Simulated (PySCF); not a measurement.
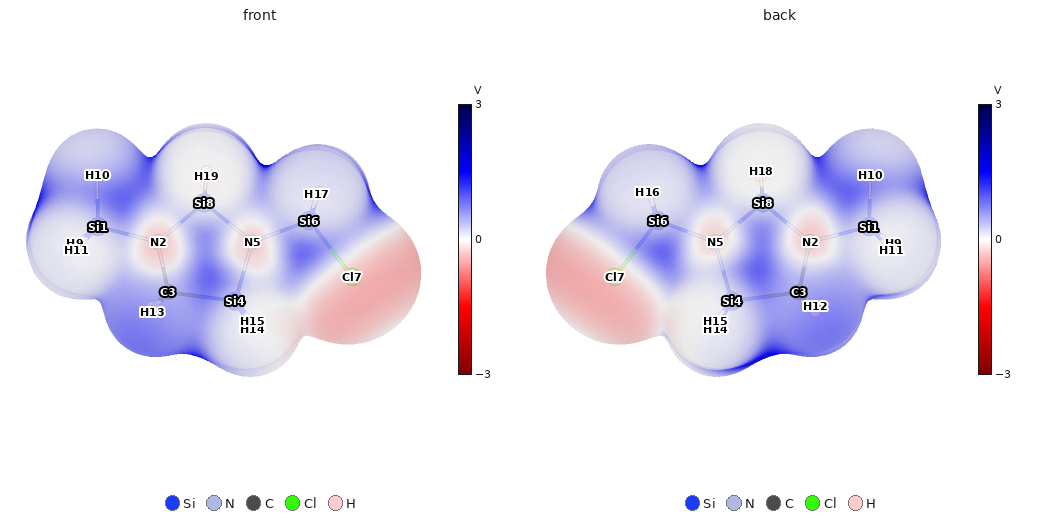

Figure. CH$_{11}$ClN$_{2}$Si$_{4}$. The molecular electrostatic potential painted on the density surface at 0.002 e/bohr³, seen from the front and from behind; red is negative and blue positive.

Geometry: GFN2-xTB.

Theory: PySCF, PBE0/pcSseg-1, SCF density, gas phase, non-relativistic.

Input

```
{"job": {"kind": "nmr", "xc": "PBE0", "basis": "pcSseg-1"}, "charge": 0, "multiplicity": 1}
Si    -2.955664     0.021391    -0.599203
N     -1.309956     0.004829    -0.066771
C     -1.085921     0.147070     1.364997
Si     0.779187     0.142335     1.727371
N      1.352793    -0.036498     0.096395
Si     2.992257    -0.117706    -0.415144
Cl     4.118118     0.174854     1.209825
Si     0.068310    -0.165366    -1.078183
H     -3.682016    -1.073565     0.055566
H     -2.904651    -0.147512    -2.046809
H     -3.572304     1.298034    -0.218469
H     -1.591929    -0.665792     1.894467
H     -1.553346     1.071984     1.715255
H      1.234712     1.411421     2.301389
H      1.184115    -1.008100     2.541087
H      3.296997    -1.438776    -0.959181
H      3.271268     0.942968    -1.378542
H      0.146871    -1.478309    -1.727661
H      0.201357     0.925990    -2.046749
```

Command:

```sh
OMP_NUM_THREADS=1 python probes_run.py task.json out
```

> Where is the surface potential most negative and most positive?

The most negative region (about −0.5 V) lies over Cl7, the most positive (about +1.9 V) over Si6 and Si8.

> What dipole moment does the calculation give?

Its dipole moment is 1.44 D.

Timing: the PBE0/pcSseg-1 NMR shielding run behind this (19 atoms in its input) took 65 s of wall time on one thread of Arm Neoverse V1, with a peak memory of 1.1 GiB. The host was shared with other jobs.
